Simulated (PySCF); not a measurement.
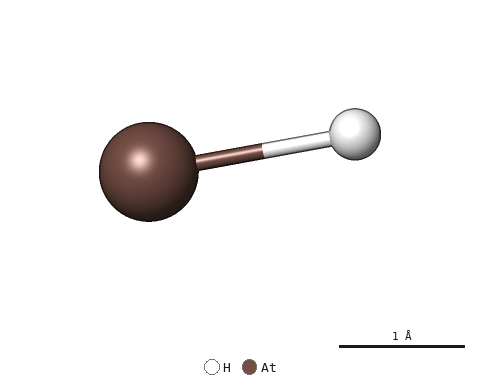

A diatomic species, drawn at its SCS-MP2/x2c-TZVPPall bond length. The species is neutral and a spin singlet. Program: PySCF 2.14.0; spin-free X2C-1e, Gaussian nucleus.

Give the equilibrium distance, the harmonic wavenumber and the dissociation energy to ground-configuration atoms with BP86/x2c-TZVPPall; CCSD(T)/x2c-TZVPPall; HF/x2c-TZVPPall; PBE/x2c-TZVPPall; PBE0/x2c-TZVPPall; SCS-MP2/x2c-TZVPPall; TPSSh/x2c-TZVPPall; r2SCAN/x2c-TZVPPall.

The species is HAt.

| level | r_e (Å) | ω_e (cm⁻¹) | D_e (eV) |
| --- | --- | --- | --- |
| BP86/x2c-TZVPPall | 1.712 | 2106 | 3.31 |
| CCSD(T)/x2c-TZVPPall | 1.693 | 2159 | 3.12 |
| HF/x2c-TZVPPall | 1.685 | 2280 | 1.98 |
| PBE/x2c-TZVPPall | 1.711 | 2112 | 3.19 |
| PBE0/x2c-TZVPPall | 1.696 | 2189 | 3.09 |
| SCS-MP2/x2c-TZVPPall | 1.685 | 2219 | 3.08 |
| TPSSh/x2c-TZVPPall | 1.700 | 2169 | 3.25 |
| r2SCAN/x2c-TZVPPall | 1.697 | 2177 | 3.16 |

The run warned: spin symmetry breaks on the stretched side.
